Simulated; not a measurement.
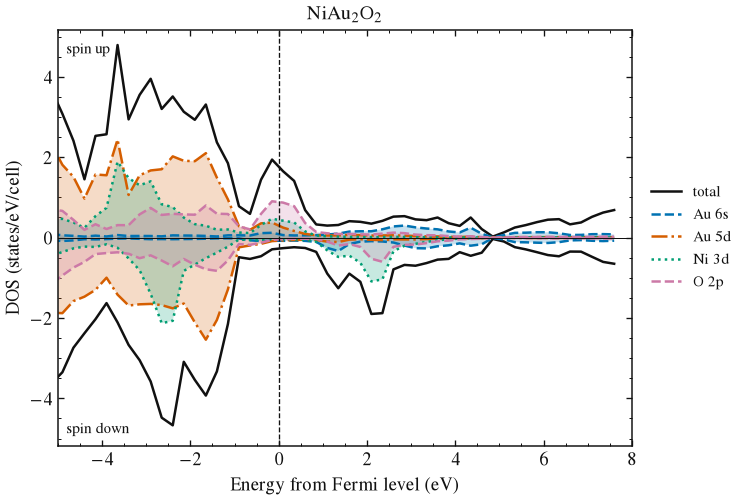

Density of states. Energies are counted from the Fermi level. The partial curves are projected on Löwdin-orthogonalised atomic shells. Spin-down states are drawn negative.

The material is NiAu₂O₂, space group P1 (No. 1), 5 atoms in the cell; a = 2.83 Å, b = 2.81 Å, c = 7.93 Å, α = 82.54°, β = 98.85°, γ = 118.59°.

Computed with an electronic-structure code: DFT with PBE, PAW plane waves, Ueff = 3.33 eV on Ni d, spin-polarised, 7×7×3 k mesh, 420 eV cutoff, Gaussian smearing of 0.025 eV.

Metal or insulator, and how many states lie at the Fermi level?

It is a metal. The density of states at the Fermi level is about 2.1 per eV and cell (mean within 0.25 eV), or 0.41 per atom.

What do the unequal spin channels mean for the moment?

The two spin channels differ: the cell has a net moment of 1.0 μB, with spin up in the majority.

What carries the states at the Fermi level?

By projected weight, the states within 0.3 eV of the Fermi level are O 2p (45 %), Ni 3d (25 %) and Au 5d (20 %).

How spin-polarised are the states at the Fermi level?

At the Fermi level spin up gives about 1.8 and spin down about 0.28 states per eV, a polarisation (up − down)/(up + down) of about 0.7.

The structure was built from a prototype or by substitution, so it need not be a known phase. The atoms aren't at rest in this cell (largest force 0.8 eV/Å), so the relaxed material can differ. The cell is at 32 GPa in this functional. Spin-orbit coupling is left out, which matters for Au.

Cost: the run behind this (5 atoms in its input) took 78 s on one thread (processor not recorded). The program was a development build.
